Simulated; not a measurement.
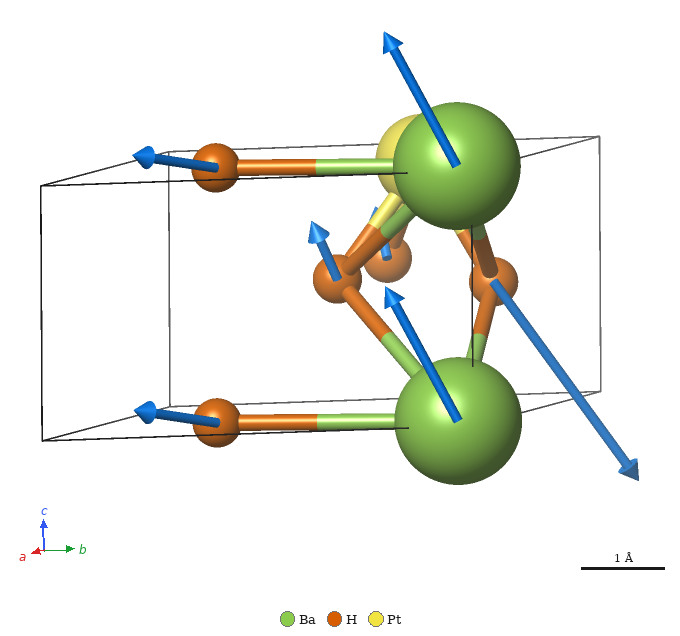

This is a relaxation of a crystal of BaH$_{4}$Pt (built on the LaZn4Ni-187 type type). The starting structure is drawn; blue arrows show the displacements (the part carried along by the change of the cell is left out), at their true length.

A ball-and-stick model of the cell of the calculation, seen from a free direction.

Case: shaken.

These are results of DFT, PBEsol, plane waves, PAW, not measurements.

The input:
```yaml
crystal:
  lattice:
    - [5.4805740637, 0.0400014902, 0.049699084]
    - [-2.7056447252, 4.6680182676, 0.0200144077]
    - [0.0285406272, 0.0297496596, 3.1238639142]
  atoms:
    - { symbol: Ba, position: [-0.0710169777, -0.0552323195, 0.0120786775] }
    - { symbol: H, position: [0.6775415722, 0.3106442254, 0.0091375662] }
    - { symbol: H, position: [0.1023186995, 0.5366504464, 0.5639789168] }
    - { symbol: H, position: [0.4294781226, 0.5177103167, 0.5276204427] }
    - { symbol: H, position: [0.434250424, 0.8816414307, 0.4957360637] }
    - { symbol: Pt, position: [0.3570111654, 0.6951032323, -0.0298218874] }
kpoints:
  mp_grid: { grid: [6, 6, 6] }
hamiltonian:
  xc: pbesol
scf:
  occupations: { method: fermi_dirac, width: 0.05 }
relax:
  f_tol: 0.01
  cell: {}
  max_steps: 120
```

Command:
```bash
dft run input.yaml --threads 2 --pin off --max-ram 2211MiB --backend cpu --events-out ev --progress --plain --runs-dir out
```

### Which element moves most?

Hydrogen: up to 3.14 Å, against 1.87 Å for barium.

### Describe the change and its energy.

After 40 accepted moves (44 points after the start) the energy has fallen by 913 meV per atom. Largest force component: 2.1 eV/Å at the start, 0.0005 eV/Å at the end. Pressure: 1.32 GPa at the start and 0.00 GPa at the end. The line search rejected the trial step at point 21 of the run. At 3 points the geometry stayed and the basis and grid were re-selected for the new cell (energy shift of 26.5 meV per atom at most each time). The largest move relative to the cell is that of H5, 3.14 Å along [−1 1 −3]. By element the largest moves are H 3.14 Å, Ba 1.87 Å, Pt 0.94 Å. The drawn cell changes as follows: a 5.481 → 4.928 Å (−10.1 %), b 5.395 → 4.953 Å (−8.2 %), c 3.124 → 4.506 Å (+44.2 %), α 89.6° → 117.1°, β 89.0° → 89.9°, γ 119.7° → 119.9°; the volume changes by +1.2 %. Near-neighbour distances that change, for instance: Ba1–H5 3.054 → 7.772 Å, Ba1–H5 (another image) 3.342 → 6.973 Å, H5–Pt6 1.709 → 4.801 Å, Ba1–H5 (another image) 5.536 → 2.831 Å. New bonds form, among them: Ba1–H2 (4.26 → 2.83 Å), Ba1–H5 (another periodic image) (5.18 → 2.78 Å), Ba1–H5 (another periodic image) (5.54 → 2.83 Å), H2–Pt6 (2.89 → 1.65 Å). Bonds break, among them: Ba1–H5 (2.95 → 4.44 Å), H5–Pt6 (1.71 → 4.80 Å). Bond angles that change, for instance: H3–Pt6–H5 144.7° → 87.8°, H4–Ba1–H4 62.8° → 105.5°, Ba1–H4–Ba1 62.8° → 105.5°. Within 0.06 Å the space group is P1 at the start and Immm at the end; at a tighter tolerance small leftover displacements or strains of the cell lower it.

Cost: the PBEsol relaxation behind this (6 atoms in its input) took 8.2 min (wall time) on 2 threads of Arm Neoverse V2, with a peak memory of 0.52 GiB. The host was shared with other jobs. The program was a development build.
